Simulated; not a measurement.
# Amorphous C:H with 8 at. % H: density of states by PBE and r²SCAN

Amorphous C:H with 8 at. % H. The cell has 76 atoms. It was melted and quenched with a machine-learned potential, then relaxed with PBE. The same atoms were then run with PBE and r²SCAN, each at the Γ point alone. Each curve has its zero at its own highest filled level.

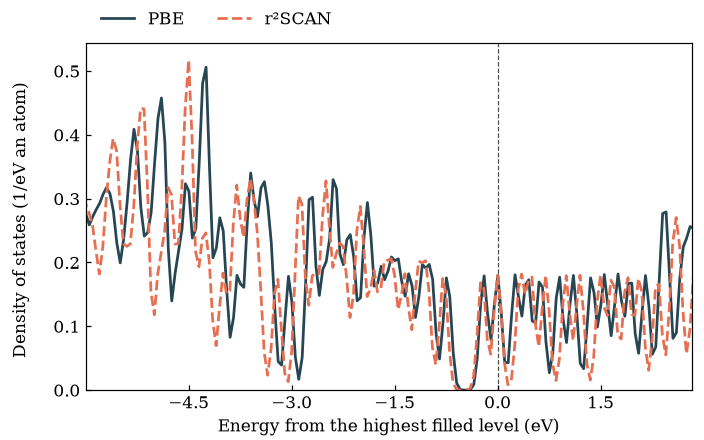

```
functional  gap (eV)
       PBE      0.26
    r²SCAN      0.33
```

From PBE to r²SCAN the gap grows by 0.07 eV, from 0.26 to 0.33 eV.

Unless a measurement is named, the values are calculated.

Wall times of the underlying runs (SCF and DOS, H3C35, 76 atoms, k-mesh 1×1×1), all on 4 threads of Intel Xeon Platinum 8488C (Sapphire Rapids), shared host:

| level | cutoff | wall time |
| --- | --- | --- |
| PBE+D3(BJ) | 420 eV | 4.9 s |
| r2SCAN+D3(BJ) | 500 eV | 14 s |
